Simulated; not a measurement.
Geometry relaxation of C4H9Cl

C4H9Cl (1-chloro-2-methylpropane), SMILES CC(C)CCl, computed with HF/STO-3G, RHF.

The geometry comes from this level: PBE0-D4/def2-TZVP. Figures and captions count atoms from 1; the log counts them from 0 in places.

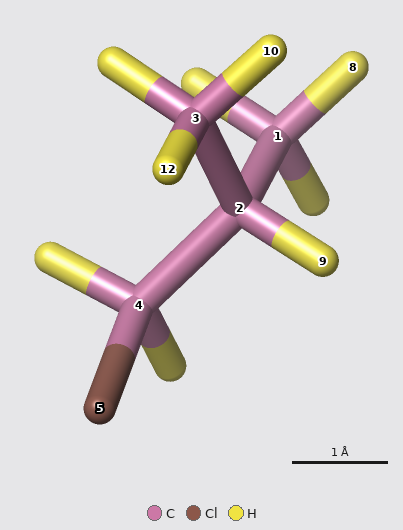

Figure 1. The starting structure (stick view, seen at a tilt; atoms are numbered from 1 in the order of the input). Bond lengths as drawn: C–C 1.52 Å, C–Cl 1.79 Å and C–H 1.09 to 1.10 Å.

**Input file**
```yaml
crystal:
  periodic: [false, false, false]
  atoms:
    - {symbol: C, position_ang: [-0.573270, -0.593040, 1.230530]}
    - {symbol: C, position_ang: [0.103090, 0.315580, 0.211180]}
    - {symbol: C, position_ang: [1.371860, -0.317630, -0.334650]}
    - {symbol: C, position_ang: [-0.892750, 0.637200, -0.886620]}
    - {symbol: Cl, position_ang: [-0.284190, 1.857990, -2.040540]}
    - {symbol: H, position_ang: [-0.871270, -1.541310, 0.772490]}
    - {symbol: H, position_ang: [-1.466530, -0.129320, 1.656610]}
    - {symbol: H, position_ang: [0.108850, -0.824210, 2.051530]}
    - {symbol: H, position_ang: [0.364130, 1.259140, 0.704150]}
    - {symbol: H, position_ang: [2.081590, -0.517380, 0.471210]}
    - {symbol: H, position_ang: [1.147150, -1.270280, -0.825180]}
    - {symbol: H, position_ang: [1.858800, 0.331140, -1.064150]}
    - {symbol: H, position_ang: [-1.815620, 1.044250, -0.473690]}
    - {symbol: H, position_ang: [-1.131840, -0.252120, -1.472870]}
basis:
  gaussian:
    orbitals: STO-3G
hamiltonian:
  xc: hf
relax:
  f_tol: 0.002
output: {orbitals: {seedname: orbitals}}
```

Machine: 1 thread of Arm Neoverse V1, 24 GiB of memory available, shared host.

Launched with:
```bash
dft run job.yaml --threads 1 --pin off --max-ram 3480MiB --events-out events.jsonl --progress --plain --runs-dir runs
```

**Log**
```
The last accepted step is kept in runs//last_step.txt (removed where the run ends without a failure and the disk answers)
Functional definition: HF
  name "HF"
  exchange = exact_x
  correlation = 0
556 factors; integrals over basis functions are off by at most 1.4e-5 eV
mean field evaluation 1: about -16582.3603 eV, gradient 2.0e1 eV
mean field evaluation 2: about -16582.6029 eV, gradient 2.0e1 eV
mean field evaluation 4: about -16584.3715 eV, gradient 1.3e0 eV
mean field evaluation 8: about -16584.3792 eV, gradient 1.7e-5 eV
mean field -16584.37922496 eV, -609.4646952214 hartree, gradient 3.1e-5 eV, S^2 0.000000; 0 other end points of the search recorded, 0 dependent functions left out
the calculation of the forces begins
reference -16584.37922496 eV, -609.4646952214 hartree; 25, 25 occupied and 13, 13 virtual orbitals, 556 factors
relax step   1: F+E_penalty+E_count = -16584.37922496 eV  Δ(F+E_penalty+E_count) = +0.000e0 eV  max|allowed force component| = 1.171e0 eV/Å  Δτ_max = 0.0000 Å  (25 SCF iters, accepted)
these checks for a lower state are left out or cut short: starts, cluster_reference, orbital_swaps, neighbouring_geometries, increment
556 factors; integrals over basis functions are off by at most 1.3e-5 eV
mean field evaluation 16: about -16584.4477 eV, gradient 5.4e-6 eV
mean field -16584.44772263 eV, -609.4672124642 hartree, gradient 5.4e-6 eV, S^2 0.000000; 0 other end points of the search recorded, 0 dependent functions left out
the calculation of the forces begins
reference -16584.44772263 eV, -609.4672124642 hartree; 25, 25 occupied and 13, 13 virtual orbitals, 556 factors
relax step   2: F+E_penalty+E_count = -16584.44772263 eV  Δ(F+E_penalty+E_count) = -6.850e-2 eV  max|allowed force component| = 2.796e-1 eV/Å  Δτ_max = 0.0418 Å  (23 SCF iters, accepted)
these checks for a lower state are left out or cut short: starts, cluster_reference, orbital_swaps, neighbouring_geometries, increment
556 factors; integrals over basis functions are off by at most 1.3e-5 eV
mean field -16584.45042417 eV, -609.4673117439 hartree, gradient 5.6e-6 eV, S^2 0.000000; 0 other end points of the search recorded, 0 dependent functions left out
the calculation of the forces begins
reference -16584.45042417 eV, -609.4673117439 hartree; 25, 25 occupied and 13, 13 virtual orbitals, 556 factors
relax step   3: F+E_penalty+E_count = -16584.45042417 eV  Δ(F+E_penalty+E_count) = -2.702e-3 eV  max|allowed force component| = 9.114e-2 eV/Å  Δτ_max = 0.0124 Å  (23 SCF iters, accepted)
these checks for a lower state are left out or cut short: starts, cluster_reference, orbital_swaps, neighbouring_geometries, increment
556 factors; integrals over basis functions are off by at most 1.3e-5 eV
mean field -16584.45096337 eV, -609.4673315591 hartree, gradient 5.8e-6 eV, S^2 0.000000; 0 other end points of the search recorded, 0 dependent functions left out
the calculation of the forces begins
reference -16584.45096337 eV, -609.4673315591 hartree; 25, 25 occupied and 13, 13 virtual orbitals, 556 factors
relax step   4: F+E_penalty+E_count = -16584.45096337 eV  Δ(F+E_penalty+E_count) = -5.392e-4 eV  max|allowed force component| = 1.856e-2 eV/Å  Δτ_max = 0.0071 Å  (24 SCF iters, accepted)
these checks for a lower state are left out or cut short: starts, cluster_reference, orbital_swaps, neighbouring_geometries, increment
556 factors; integrals over basis functions are off by at most 1.3e-5 eV
mean field evaluation 32: about -16584.2294 eV, gradient 1.0e-4 eV
mean field -16584.45097901 eV, -609.4673321341 hartree, gradient 5.8e-6 eV, S^2 0.000000; 0 other end points of the search recorded, 0 dependent functions left out
the calculation of the forces begins
reference -16584.45097901 eV, -609.4673321341 hartree; 25, 25 occupied and 13, 13 virtual orbitals, 556 factors
relax step   5: F+E_penalty+E_count = -16584.45097901 eV  Δ(F+E_penalty+E_count) = -1.565e-5 eV  max|allowed force component| = 5.620e-3 eV/Å  Δτ_max = 0.0013 Å  (24 SCF iters, accepted)
these checks for a lower state are left out or cut short: starts, cluster_reference, orbital_swaps, neighbouring_geometries, increment
556 factors; integrals over basis functions are off by at most 1.3e-5 eV
mean field -16584.45098162 eV, -609.4673322299 hartree, gradient 5.8e-6 eV, S^2 0.000000; 0 other end points of the search recorded, 0 dependent functions left out
the calculation of the forces begins
reference -16584.45098162 eV, -609.4673322299 hartree; 25, 25 occupied and 13, 13 virtual orbitals, 556 factors
relax step   6: F+E_penalty+E_count = -16584.45098162 eV  Δ(F+E_penalty+E_count) = -2.609e-6 eV  max|allowed force component| = 4.998e-4 eV/Å  Δτ_max = 0.0015 Å  (24 SCF iters, accepted)
```

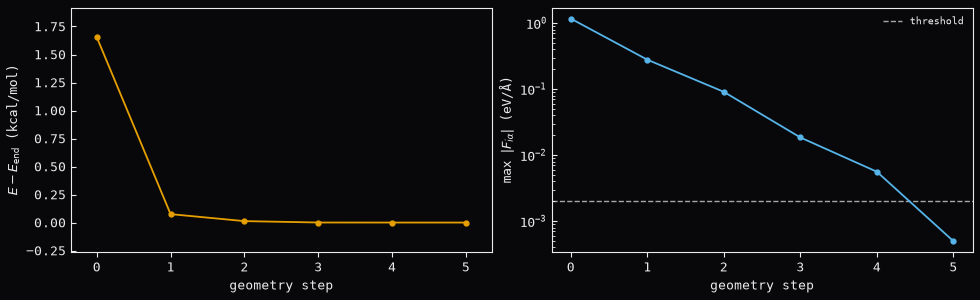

Figure 2. Progress of the relaxation, step by step (the first geometry is step 0 here and step 1 in the log).

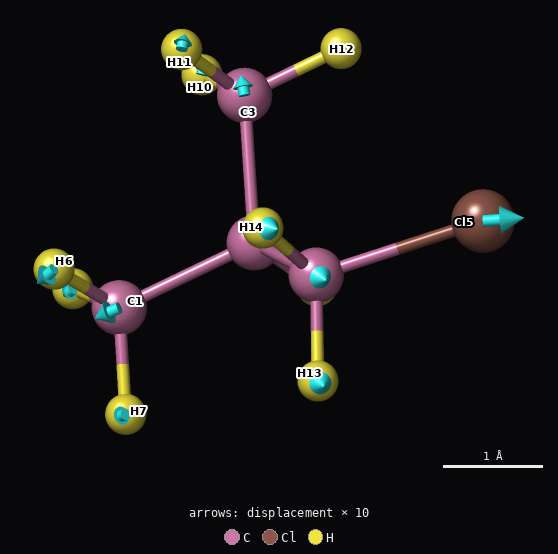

Figure 3. The starting structure with the displacements as teal arrows, magnified 10 times (ball-and-stick view, seen at an oblique angle). The two geometries are laid on each other by the best rigid fit. After 5 geometry steps the energy has fallen by 1.65 kcal/mol. The largest force component goes from 1.2 to 0.0005 eV/Å. The largest move after the best rigid fit is that of Cl5, 0.042 Å. Largest moves by element: Cl 0.042 Å, C 0.030 Å, H 0.028 Å. Distances before and after: C4–Cl5 1.787 → 1.818 Å, C2–C3 1.519 → 1.544 Å, C1–C2 1.524 → 1.547 Å, C1–H6 1.094 → 1.086 Å. (Atoms are counted from 1 in the order of the input.)

```
556 factors; integrals over basis functions are off by at most 1.3e-5 eV
mean field -16584.45098162 eV, -609.4673322299 hartree, gradient 5.8e-6 eV, S^2 0.000000; 1 other end points of the search recorded, 0 dependent functions left out
the calculation of the forces begins
reference -16584.45098162 eV, -609.4673322299 hartree; 25, 25 occupied and 13, 13 virtual orbitals, 556 factors
Total energy: -16584.45098162 eV, -609.4673322299 hartree
Atom 0 at    -0.578701    -0.607509     1.255718 Å, force    -0.000130     0.000046     0.000338 eV/Å
Atom 1 at     0.102706     0.315704     0.218658 Å, force    -0.000500    -0.000228     0.000072 eV/Å
Atom 2 at     1.389512    -0.328408    -0.340575 Å, force    -0.000093    -0.000067     0.000251 eV/Å
Atom 3 at    -0.911066     0.641869    -0.906623 Å, force     0.000039     0.000332    -0.000387 eV/Å
Atom 4 at    -0.276897     1.892682    -2.063722 Å, force    -0.000120    -0.000285     0.000419 eV/Å
Atom 5 at    -0.876529    -1.546504     0.798486 Å, force     0.000049     0.000030     0.000154 eV/Å
Atom 6 at    -1.461563    -0.133213     1.673734 Å, force     0.000304     0.000115    -0.000344 eV/Å
Atom 7 at     0.108011    -0.826463     2.067384 Å, force     0.000079    -0.000094     0.000037 eV/Å
Atom 8 at     0.366029     1.252391     0.710447 Å, force     0.000365     0.000134     0.000174 eV/Å
Atom 9 at     2.090906    -0.518953     0.465627 Å, force    -0.000159     0.000197    -0.000137 eV/Å
Atom 10 at     1.164423    -1.271770    -0.829079 Å, force    -0.000149    -0.000166    -0.000042 eV/Å
Atom 11 at     1.863500     0.329410    -1.061839 Å, force     0.000015     0.000080    -0.000203 eV/Å
Atom 12 at    -1.834824     1.045494    -0.491764 Å, force    -0.000095    -0.000213     0.000083 eV/Å
Atom 13 at    -1.145506    -0.244720    -1.496451 Å, force     0.000393     0.000120    -0.000416 eV/Å
Dipole moment:    -0.128436    -0.369015     0.374161 e Å
```

**Trajectory as extended XYZ (Å, eV, eV/Å), 6 frames, from step=1 to step=6**
```
14
Properties=species:S:1:pos:R:3:forces:R:3 step=1 energy=-16584.37923
C    -0.5733   -0.5930    1.2305   -0.5294  -0.9363   0.9322
C     0.1031    0.3156    0.2112    0.3704   0.9616   0.8247
C     1.3719   -0.3176   -0.3347    1.1082  -0.7645  -0.5151
C    -0.8928    0.6372   -0.8866   -1.1713  -0.4114  -0.5055
Cl   -0.2842    1.8580   -2.0405    0.4018   0.7704  -0.7035
H    -0.8713   -1.5413    0.7725    0.0952   0.3373   0.1173
H    -1.4665   -0.1293    1.6566    0.2771  -0.0696  -0.1690
H     0.1089   -0.8242    2.0515   -0.1608   0.1017  -0.2256
H     0.3641    1.2591    0.7042   -0.0291  -0.2542  -0.0757
H     2.0816   -0.5174    0.4712   -0.2268   0.0964  -0.1940
H     1.1471   -1.2703   -0.8252    0.0715   0.3417   0.1655
H     1.8588    0.3311   -1.0641   -0.1543  -0.1121   0.1954
H    -1.8156    1.0442   -0.4737   -0.0033  -0.0898   0.0520
H    -1.1318   -0.2521   -1.4729   -0.0490   0.0288   0.1011
14
Properties=species:S:1:pos:R:3:forces:R:3 step=2 energy=-16584.44772
C    -0.5757   -0.6057    1.2513   -0.1663  -0.1147   0.0796
C     0.1008    0.3169    0.2152    0.1769   0.0936   0.1215
C     1.3863   -0.3269   -0.3377    0.1780  -0.0841  -0.1032
C    -0.9066    0.6465   -0.9091   -0.2796  -0.2111   0.1179
Cl   -0.2828    1.8887   -2.0689    0.0817   0.1197  -0.1080
H    -0.8760   -1.5448    0.7950    0.0128   0.0158  -0.0060
H    -1.4590   -0.1339    1.6716    0.0045   0.0098  -0.0060
H     0.1082   -0.8288    2.0646    0.0259   0.0333  -0.0361
H     0.3661    1.2508    0.7113   -0.0058   0.0163  -0.0196
H     2.0865   -0.5202    0.4691   -0.0228   0.0114   0.0132
H     1.1660   -1.2704   -0.8292   -0.0253   0.0193   0.0149
H     1.8670    0.3286   -1.0569   -0.0180   0.0158   0.0017
H    -1.8298    1.0435   -0.4883   -0.0108   0.0735  -0.0080
H    -1.1509   -0.2443   -1.4880    0.0487   0.0013  -0.0620
14
Properties=species:S:1:pos:R:3:forces:R:3 step=3 energy=-16584.45042
C    -0.5813   -0.6072    1.2542    0.0817   0.0153   0.0119
C     0.1046    0.3160    0.2193   -0.0911  -0.0462  -0.0377
C     1.3920   -0.3272   -0.3419   -0.0459   0.0086   0.0257
C    -0.9129    0.6406   -0.9045    0.0555  -0.0122   0.0320
Cl   -0.2735    1.8865   -2.0612   -0.0063   0.0488  -0.0562
H    -0.8792   -1.5458    0.7970   -0.0003  -0.0093  -0.0110
H    -1.4639   -0.1324    1.6718   -0.0040   0.0118  -0.0029
H     0.1054   -0.8256    2.0656   -0.0059  -0.0204   0.0262
H     0.3679    1.2523    0.7112   -0.0043   0.0108   0.0052
H     2.0933   -0.5179    0.4638    0.0107  -0.0049   0.0113
H     1.1671   -1.2698   -0.8310   -0.0027  -0.0163  -0.0067
H     1.8657    0.3312   -1.0627   -0.0039   0.0091  -0.0017
H    -1.8358    1.0462   -0.4892    0.0125   0.0020   0.0002
H    -1.1494   -0.2469   -1.4924    0.0042   0.0030   0.0036
14
Properties=species:S:1:pos:R:3:forces:R:3 step=4 energy=-16584.45096
C    -0.5787   -0.6081    1.2558    0.0029   0.0146  -0.0111
C     0.1027    0.3157    0.2190   -0.0041  -0.0018  -0.0145
C     1.3897   -0.3282   -0.3405   -0.0090   0.0098   0.0055
C    -0.9111    0.6425   -0.9068   -0.0009  -0.0182   0.0186
Cl   -0.2766    1.8910   -2.0657    0.0043   0.0047  -0.0007
H    -0.8763   -1.5469    0.7982   -0.0012  -0.0034  -0.0002
H    -1.4615   -0.1338    1.6737   -0.0026  -0.0015   0.0027
H     0.1081   -0.8271    2.0674    0.0009  -0.0010   0.0019
H     0.3660    1.2523    0.7109    0.0015   0.0009   0.0033
H     2.0907   -0.5189    0.4659    0.0029  -0.0021  -0.0009
H     1.1646   -1.2712   -0.8296    0.0005  -0.0028  -0.0009
H     1.8635    0.3303   -1.0612    0.0023  -0.0017  -0.0010
H    -1.8344    1.0473   -0.4917    0.0030  -0.0013  -0.0023
H    -1.1466   -0.2448   -1.4953   -0.0006   0.0040  -0.0003
14
Properties=species:S:1:pos:R:3:forces:R:3 step=5 energy=-16584.45098
C    -0.5787   -0.6077    1.2556    0.0001   0.0015  -0.0007
C     0.1027    0.3157    0.2187   -0.0004   0.0014  -0.0020
C     1.3896   -0.3282   -0.3405   -0.0012   0.0012   0.0004
C    -0.9111    0.6421   -0.9065   -0.0007  -0.0056   0.0054
Cl   -0.2766    1.8916   -2.0646    0.0012   0.0026  -0.0015
H    -0.8763   -1.5466    0.7981   -0.0003  -0.0003   0.0006
H    -1.4617   -0.1335    1.6735    0.0000  -0.0006   0.0004
H     0.1079   -0.8267    2.0673   -0.0003  -0.0001   0.0000
H     0.3660    1.2524    0.7107    0.0002  -0.0003  -0.0001
H     2.0908   -0.5190    0.4657    0.0002  -0.0003  -0.0006
H     1.1645   -1.2714   -0.8294    0.0004  -0.0002   0.0002
H     1.8636    0.3299   -1.0615    0.0004  -0.0006  -0.0001
H    -1.8345    1.0464   -0.4915    0.0002   0.0001  -0.0009
H    -1.1463   -0.2449   -1.4956    0.0002   0.0013  -0.0011
14
Properties=species:S:1:pos:R:3:forces:R:3 step=6 energy=-16584.45098
C    -0.5787   -0.6075    1.2557   -0.0001   0.0000   0.0003
C     0.1027    0.3157    0.2187   -0.0005  -0.0002   0.0001
C     1.3895   -0.3284   -0.3406   -0.0001  -0.0001   0.0003
C    -0.9111    0.6419   -0.9066    0.0000   0.0003  -0.0004
Cl   -0.2769    1.8927   -2.0637   -0.0001  -0.0003   0.0004
H    -0.8765   -1.5465    0.7985    0.0000   0.0000   0.0002
H    -1.4616   -0.1332    1.6737    0.0003   0.0001  -0.0003
H     0.1080   -0.8265    2.0674    0.0001  -0.0001   0.0000
H     0.3660    1.2524    0.7104    0.0004   0.0001   0.0002
H     2.0909   -0.5190    0.4656   -0.0002   0.0002  -0.0001
H     1.1644   -1.2718   -0.8291   -0.0001  -0.0002   0.0000
H     1.8635    0.3294   -1.0618    0.0000   0.0001  -0.0002
H    -1.8348    1.0455   -0.4918   -0.0001  -0.0002   0.0001
H    -1.1455   -0.2447   -1.4965    0.0004   0.0001  -0.0004
```

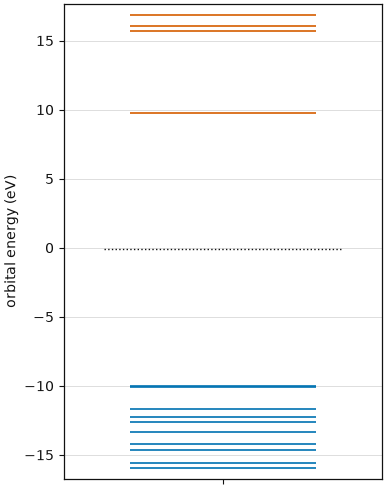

Figure 4. Orbital energies near the frontier; the dotted line parts filled from empty levels, and levels within 0.02 eV of each other stand side by side. Highest filled −10.01 eV, lowest empty 9.76 eV, 19.77 eV apart.

**Key numbers**

```tsv
quantity	value
outcome	converged
total energy	−609.467332 hartree
basis functions	38
largest force	0.001 eV/Å
SCF solution under orbital rotations	stable
HOMO	−10.01 eV
LUMO	9.76 eV
dipole moment	2.60 D
wall time	7.5 s
peak memory	0.091 GiB
```
